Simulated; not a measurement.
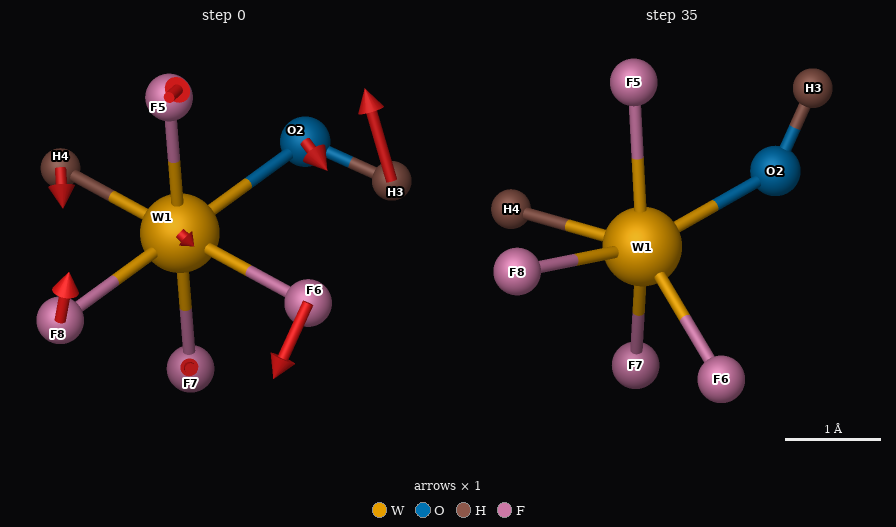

The structure of WH2OF4 before (left) and after (right) a relaxation, at one scale. The red arrows give the displacements, at their true length.

Style: ball-and-stick. Shown at a tilt.

The run prepares the start of a later molecular dynamics calculation, from a guessed geometry.

All numbers below come from an electronic-structure code, RKS PBE0-D4/def2-SVP. Settings: no spin polarisation; force threshold 0.02 eV/Å; at most 40 steps.

Question: What changed between the two?

Answer: After 32 accepted moves (35 points after the start) the energy has fallen by 0.830 eV. Largest force component: 2 eV/Å at the start, 0.0059 eV/Å at the end. The line search rejected the trial steps at points 9, 21, 33 of the run, counted from 0. The atom that moves furthest after the best rigid fit is H3 (1.03 Å). Largest moves by element: H 1.03 Å, F 0.89 Å, O 0.41 Å, W 0.21 Å. Among the contacts that change: W1–O2 1.940 → 1.855 Å, O2–H3 1.010 → 0.966 Å, W1–H4 1.720 → 1.696 Å, W1–F5 1.850 → 1.871 Å. Bond angles that change, for instance: H4–W1–F6 180.0° → 142.9°, F5–W1–F6 90.0° → 121.7°, F5–W1–F7 180.0° → 154.3°. The run took 3.1 min on 2 threads of Intel(R) Xeon(R) Platinum 8259CL CPU @ 2.50GHz (Skylake/Cascade Lake), on a shared host, peak memory 0.29 GiB.
